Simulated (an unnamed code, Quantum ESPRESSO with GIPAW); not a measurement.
# What ²⁹Si NMR sees of each atom in amorphous Hf₂Si₁₁O₂₆

Amorphous hafnium silicate of composition Hf₂Si₁₁O₂₆, as a cell of 39 atoms that classical molecular dynamics quenched from the melt and PBE relaxed. Before the relaxation Zr was replaced by Hf. Each point is one Si atom, with its shielding from a GIPAW calculation (PBE, Quantum ESPRESSO), turned into a shift against tetramethylsilane by a line through measured crystals, and the mean angle at its bridging oxygens. All of them sit in tetrahedra with four bridging oxygens.

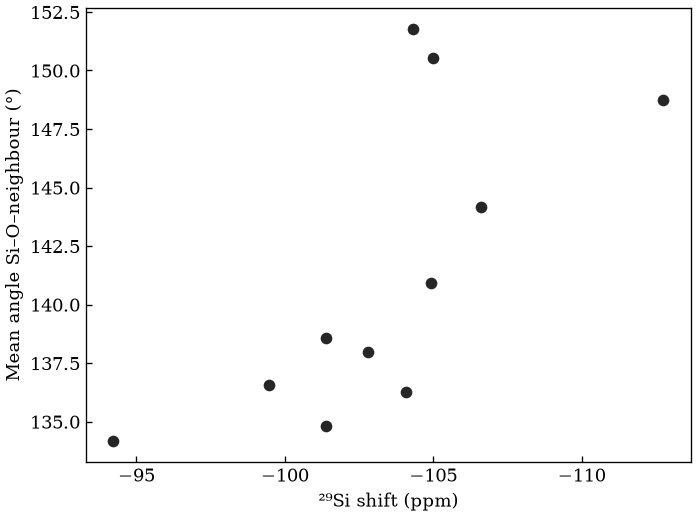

The shift falls as the angle opens, by 0.49 ppm a degree (correlation −0.68). How widely the values spread hangs on the fast quench and the small cell; the trend doesn't.

Wall times in the study that this comes from, which may hold more runs than are used here (PBE, Hf2Si11O26, 39 atoms), on shared hosts:

| program | run | k-mesh | cutoff | hardware | wall time |
| --- | --- | --- | --- | --- | --- |
| unnamed code | cell relaxation | 2×2×2 | 420 eV | 4 threads of Arm Neoverse V2 | 2.2 min |
| unnamed code | SCF and fields at the nuclei | 2×2×2 | 420 eV | 4 threads of Arm Neoverse V2 | 25 s |

Each time is that of one step. Some steps read the files of earlier runs, which need not all be listed here.

[This study's Quantum ESPRESSO runs used a patched development version (8.0dev).]
